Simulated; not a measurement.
# Which axis? Three views of MgI₂

MgI₂ in the tetragonal space group P4₂/nmc, a = 4.311 Å and c = 13.012 Å. This is the relaxed structure, by PBEsol.

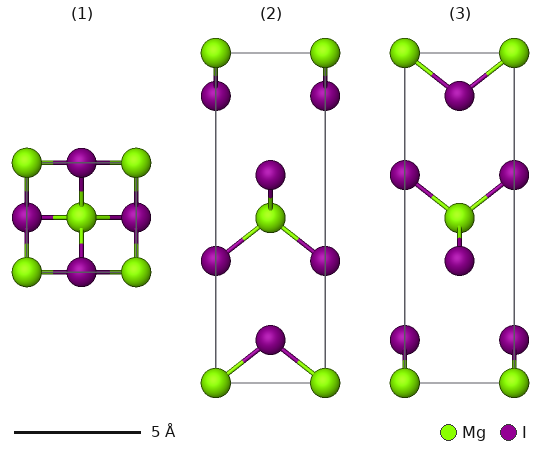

## Exercises

1. Which panel looks down c?

## Answers

1. Panel (1). Down c the outline of a tetragonal cell is a square, 4.31 Å on a side. The other two show rectangles of 4.31 by 13.01 Å.

Atoms that lie behind one another merge in such a view: the 17 balls drawn show at 11 places down a, 11 places down b and 9 places down c.

The structure was constructed for the calculation and doesn't come from an experiment.

Measured cost: 6.1 s on 4 threads of Intel Xeon Platinum 8488C (Sapphire Rapids), shared host (cell relaxation, PBEsol, MgI2, 6 atoms, k-mesh 6×6×2, cutoff 420 eV).
